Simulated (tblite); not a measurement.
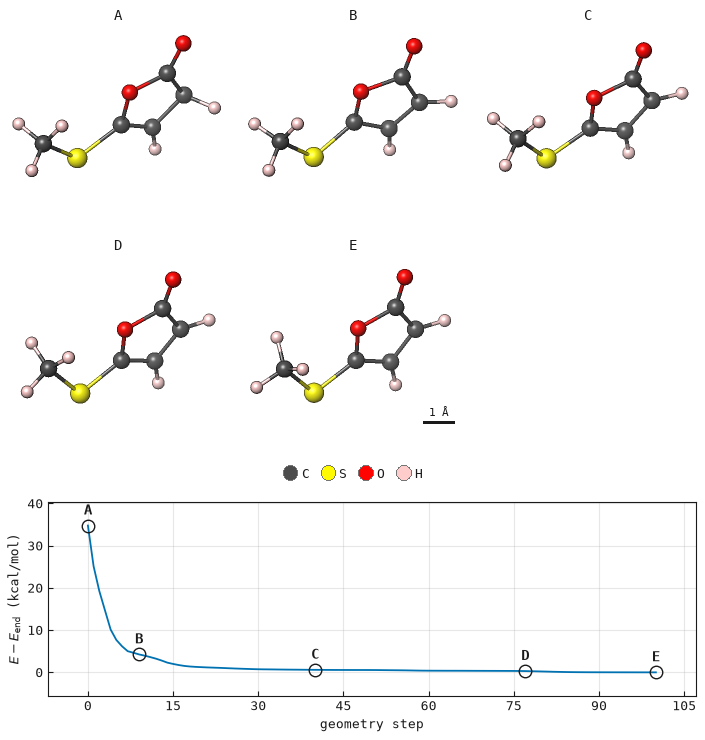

Frames of a relaxation of C5H5O2S (multiplicity 2), marked on the history of the run. A ball-and-stick model, seen from a free direction.

Level of theory: GFN2-xTB geometry optimisation, gas phase (tblite 0.8.0). 

**What happens along the run?**

The largest move after the best rigid fit is that of an H atom, 0.93 Å. Largest moves by element: H 0.93 Å, O 0.46 Å, C 0.25 Å, S 0.17 Å. Near-neighbour distances that change, for instance: C–C 1.482 → 1.378 Å, C–S 1.788 → 1.718 Å, C–O 1.398 → 1.339 Å, C–C 1.490 → 1.434 Å. Bond angles that change, for instance: C–C–H 112.9° → 128.2°, C–C–H 110.1° → 123.7°, C–S–C 109.7° → 100.2°. Groups turn about C–S by about 40°. The energy falls by 34.8 kcal/mol in 100 geometry steps. From step 0 to 9: an H atom moves most (0.37 Å), energy −30.5 kcal/mol. From step 9 to 40: an H atom moves most (0.31 Å), energy −3.65 kcal/mol. From step 40 to 77: H atoms move most (0.34 Å), energy −0.30 kcal/mol. From step 77 to 100: an H atom moves most (0.43 Å), energy −0.30 kcal/mol.

Run time: the GFN2-xTB geometry optimisation behind this (13 atoms in its input) needed 0.47 s (wall time) on one thread of Arm Neoverse V2, with a peak memory of 0.18 GiB. The host was shared with other jobs.
